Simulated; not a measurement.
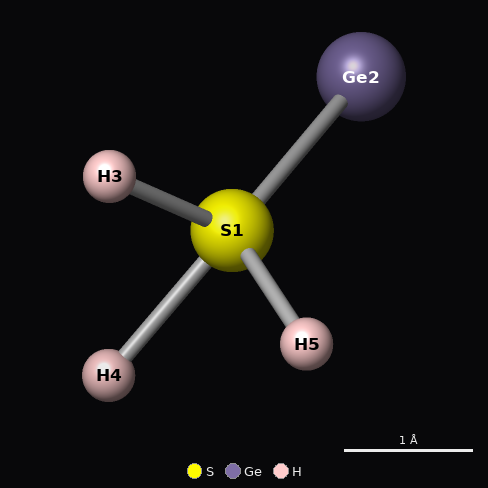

Orthographic view with a scale bar. Charge −1, singlet. The geometry was computed by an optimisation with PBE-D4/def2-SVPD. No frequency run is at hand to confirm it as a minimum.

Give an XYZ file in the frame of the picture: x to the right, y up, z towards the viewer, origin at the mean of the atomic positions.

```xyz
5
GeH3S
S    0.07   0.08  -0.10
Ge   1.08   1.29  -1.56
H   -0.90   0.50   0.99
H   -0.90  -1.06  -0.31
H    0.65  -0.81   0.98
```

The calculation behind this (5 atoms in its input) took 26 s of wall time on 2 threads of Intel Xeon at 2.5 GHz. The host was shared, so the time is rough. The program was a development build.
